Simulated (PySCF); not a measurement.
# C$_{2}$H$_{5}$F (ethyl fluoride): what the fields show

| atom | x (Å) | y (Å) | z (Å) |
| --- | --- | --- | --- |
| C | 0.7656 | 0.0816 | 0.0553 |
| C | -0.7230 | -0.1302 | -0.0294 |
| F | -1.3157 | 0.8920 | -0.7520 |
| H | 1.2289 | -0.7313 | 0.6361 |
| H | 1.2203 | 0.0905 | -0.9463 |
| H | 0.9991 | 1.0348 | 0.5523 |
| H | -1.1884 | -0.1404 | 0.9706 |
| H | -0.9693 | -1.0788 | -0.5355 |

Geometry: PBE0-D3(BJ)/ma-def2-SVP.

Method: DFT single point, gas phase, functional wB97X in PySCF.

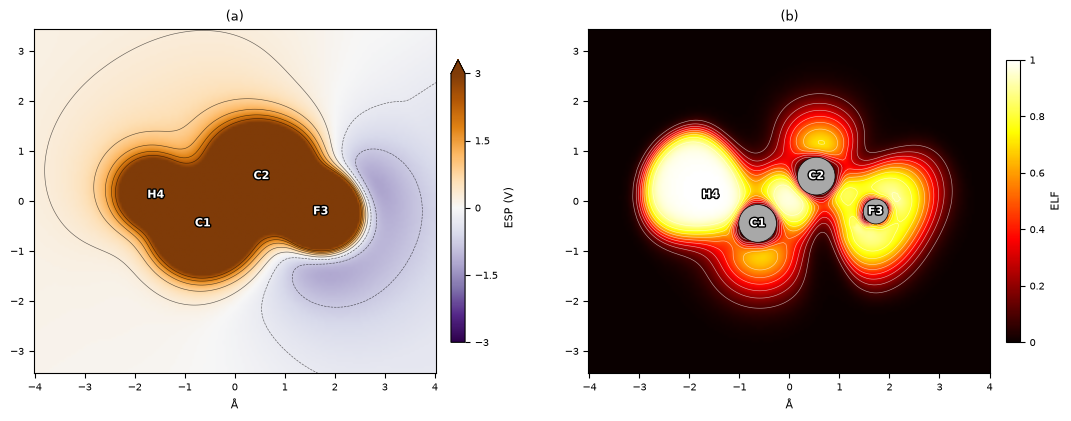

Figure 1. (a) electrostatic potential; (b) ELF on the plane of atoms C2, C1 and H4. Grey discs cover the atomic cores in the ELF map.

### Describe what can be read from this map.

The plane passes through C, F and H nuclei. C–F (1.39 Å): the ELF peaks at about 0.85 between the atoms: a shared but strongly polarised pair. C–C (1.51 Å): the ELF peaks at about 0.95 between the atoms: localised, covalent bonding. C–H (1.10 Å): the ELF climbs to about 1 towards the hydrogen, as it does in any bond to H (a covalent bond by its length). The ELF also peaks beside F3, away from the bonds: lone-pair regions. In this plane, outside the dense part of the molecule, the potential is most negative (−1.3 V) near F3.

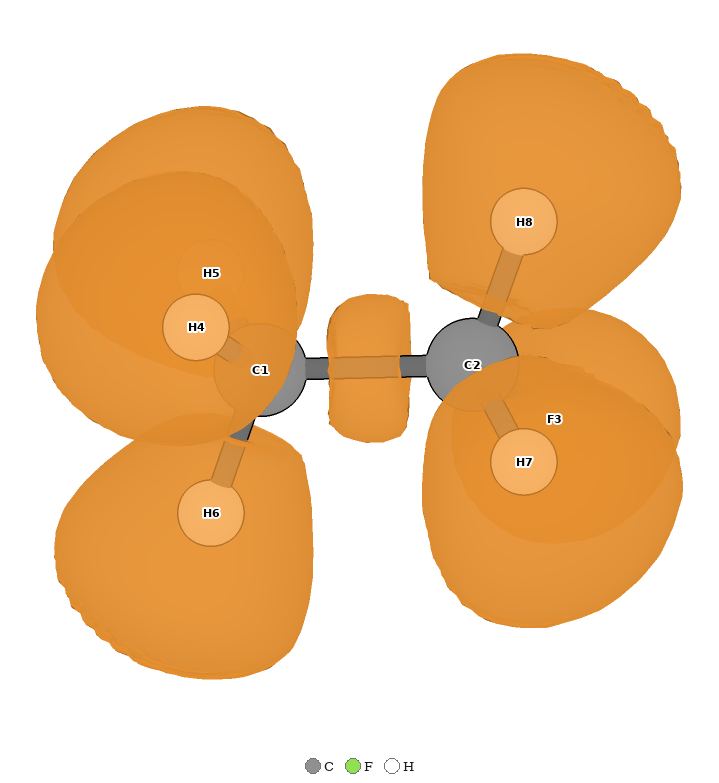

Figure 2. Isosurface of the ELF at 0.75 (orange), seen from one side. Only the valence region is drawn (cores and ρ < 0.01 e/Å³ removed).

### What do the ELF domains correspond to?

The ELF exceeds this value in one region between bonded C–C atoms (shared pairs), five regions around hydrogen nuclei and one region on F in which the atom's valence shell and bonds are merged.

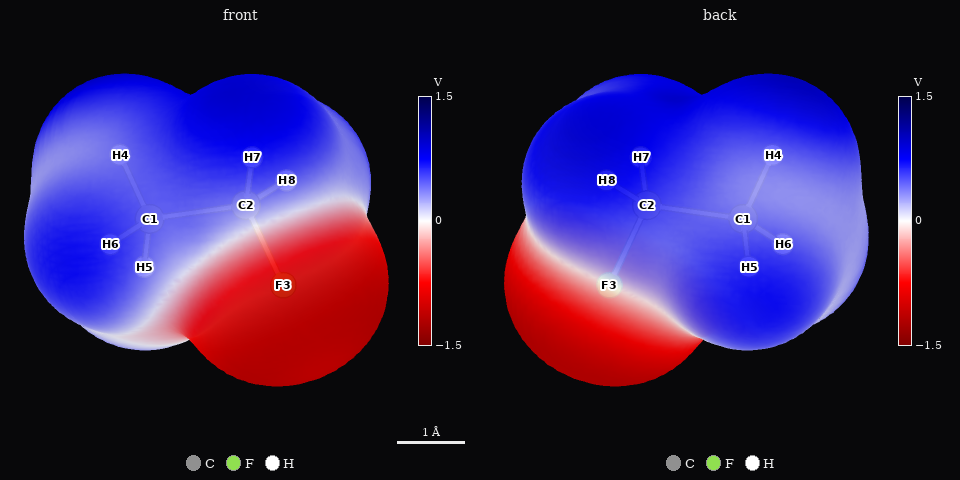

Figure 3. The molecular electrostatic potential painted on the density surface at 0.002 e/bohr³, seen from the front and from behind; the colour scale runs from red (negative) to blue (positive).

### Describe the electrostatic potential map.

The most negative region (about −1.1 V, or −25 kcal/mol for a unit charge) lies over F3, the most positive (about +1.0 V, or +23 kcal/mol for a unit charge) over H4.

### What dipole moment does the calculation give?

Its dipole moment is 1.96 D.

Cost: the PySCF run behind this (8 atoms in its input) needed 6.8 s of wall time on one thread of Arm Neoverse N1, with a peak memory of 0.54 GiB. The host was shared with other jobs.
